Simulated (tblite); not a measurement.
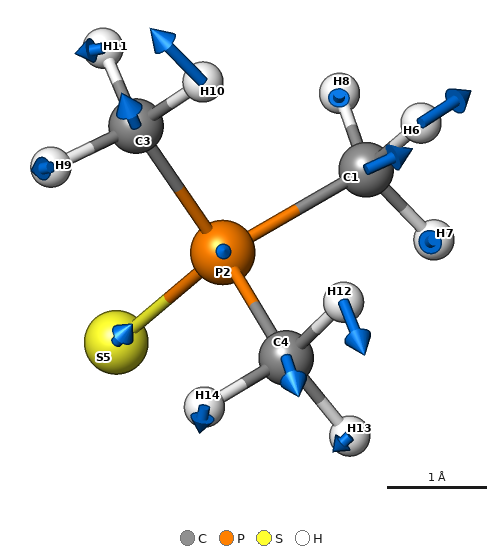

A relaxation of C3H9PS. The starting structure is drawn; blue arrows show the displacements, 10 times their true length. The two geometries are superimposed by the best rigid fit.

The picture is a ball-and-stick view, seen at a tilt.

Computed with GFN2-xTB geometry optimisation, gas phase (tblite 0.8.0). 

**What happened in the run?**

After 20 geometry steps the energy has fallen by 10.6 kJ/mol. The largest move after the best rigid fit is that of H10, 0.084 Å. Largest moves by element: H 0.084 Å, C 0.056 Å, S 0.032 Å, P 0.013 Å. Near-neighbour distances that change, for instance: C1–P2 1.780 → 1.838 Å, P2–C4 1.791 → 1.838 Å, P2–C3 1.801 → 1.838 Å, P2–S5 1.960 → 1.940 Å. Among the angles between lasting bonds that change: H6–C1–H7 107.2° → 110.0°, P2–C4–H13 110.7° → 108.2°, P2–C3–H10 109.4° → 111.7°. The run took 0.21 s on 1 thread of Intel(R) Xeon(R) Platinum 8488C, on a shared host.
